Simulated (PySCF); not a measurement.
```xyz
4
charge 0, multiplicity 1
N     2.0795   -0.3761   -0.5597
H     2.7099   -0.1522    0.2004
H     2.2295   -1.3499   -0.7932
H     2.3734    0.1701   -1.3601
```

What structure does this define?

Formula NH3. This geometry has C3v symmetry. Coordination: 1 N trigonal pyramidal.

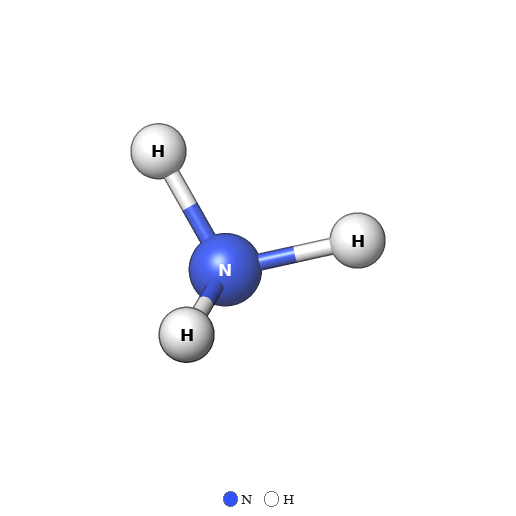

Figure made from data computed with PySCF.

Run time: the PBE0-D4/def2-TZVP vibrational analysis behind this (4 atoms in its input) took 6.5 s (wall time) on 4 threads of Arm Neoverse V1. The host was shared with other jobs, which can slow a run.
